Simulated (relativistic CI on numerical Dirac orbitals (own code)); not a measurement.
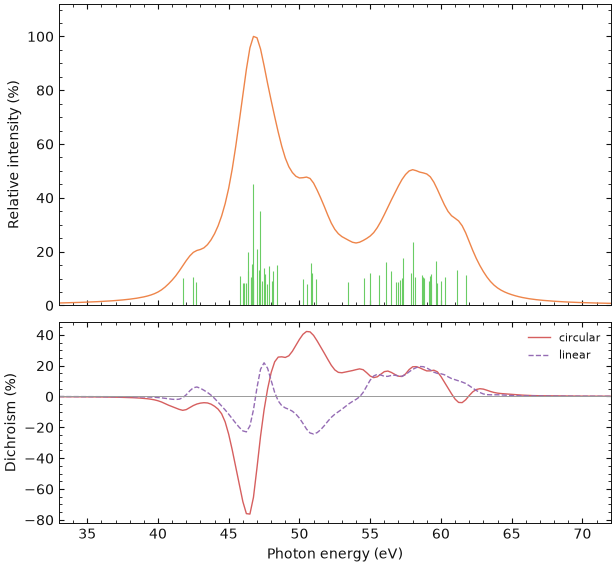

Computed core-level spectrum (absorption) of an ion of charge +4 in a field of D4h symmetry with 10Dq = 22,400, Ds = −1,500, Dt = 290 cm⁻¹. Sticks are the strongest transitions, on a scale of their own. Multiplet model: relativistic Dirac–Coulomb–Breit theory, one configuration a step, Slater integrals scaled by 0.7, 80 K, Voigt broadening (Lorentzian 1.5 eV, Gaussian 0.3 eV full widths), computed with a radial Dirac CI code. Dichroism is for the ground state at zero temperature, magnetised by an exchange field of 10 meV on Sz (linear: z less the mean of x and y).

> Which element and which edge or line is it?

O₂,₃ X-ray absorption of Re⁴⁺, initial configuration [Xe] 4f¹⁴ 5d³. The main maxima lie at 46.8 eV (100) and 58.0 eV (50), heights in % of the largest; the centroid is at 51.6 eV. The ground state has S = 1.40. The circular dichroism (Δm = −1 less Δm = +1) is largest at 46.5 eV, −76 % of the isotropic maximum. The magnetised ground state has ⟨Lz⟩ = 0.58 and ⟨Sz⟩ = −1.33.

Known limits: free-ion energies, so absolute edge positions are off by a few eV from solids; core and valence shell share one n, so the strongest features autoionise and are far broader and can lie several eV off in experiment.
